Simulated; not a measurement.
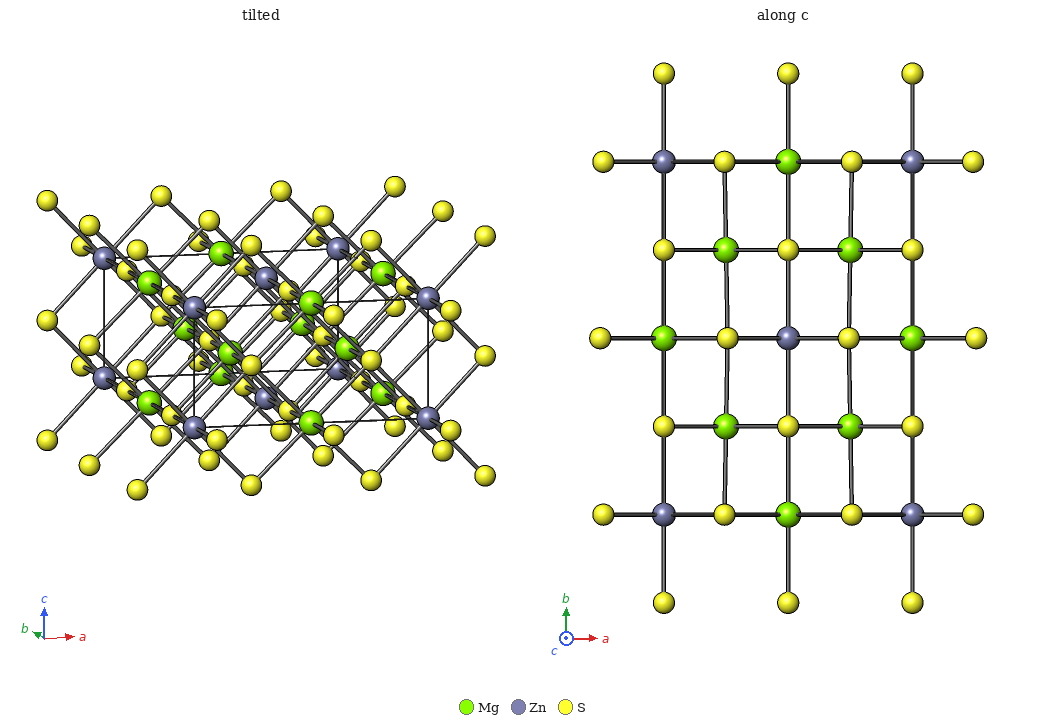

Ball-and-stick model, viewed slightly off an axis and along the c axis. The edges of the conventional unit cell are marked. A few atoms beyond the faces are included.

Mg₃ZnS₄, space group Cmmm (No. 65), a = 7.344 Å, b = 10.427 Å, c = 3.676 Å, α = 90.00°, β = 90.00°, γ = 90.00°. The structure comes from a structure type filled with these elements by a generator (whether the compound takes this form wasn't checked). Earlier steps of the study, as a rule a relaxation of our own, may have changed the cell and positions, so they can lie some per cent off the listed ones. It was run through an electronic-structure code as a DFT input.

This one geometry was computed with an electronic-structure code (DFT, plane waves, PAW) at three levels of theory: PBE, r2SCAN and LDA.

Q: Which level gives the highest pressure at this volume, and what does that say about its equilibrium volume?

A: Highest: PBE (0.0 GPa), which points to the largest equilibrium volume. Lowest, with the smallest volume: LDA (-5.0 GPa). Levels within 0.5 GPa of each other can't be told apart.

Q: How does the band gap change with the level of theory?

A: LDA: a gap of 1.00 eV, indirect; PBE: a gap of 1.23 eV, indirect; r2SCAN: a gap of 1.77 eV, indirect.

Q: Collect the results in a table.

A:
| level | cutoff (eV) | k-mesh of the run's cell | gap (eV) | pressure (GPa) |
| --- | --- | --- | --- | --- |
| PBE | 420 | 6×6×8 | 1.23 | 0.0 |
| r2SCAN | 500 | 6×6×8 | 1.77 | -1.5 |
| LDA | 420 | 6×6×8 | 1.00 | -5.0 |

Gaps are taken on the k-mesh, the band path or extra points of each run.

Wall times with 8 atoms in the input: LDA single point, 72 s; PBE single point, 73 s; r2SCAN single point, 1.9 min. They ran on 4 threads of Intel Xeon Platinum 8259CL (Skylake/Cascade Lake). Launch command: `dft run input.yaml --threads 4 --pin off --max-ram 8192MiB --backend cpu --events-out ev --progress --plain --runs-dir out`. Each time covers all that its run computed. The hosts were shared with other jobs. The program was a development build.
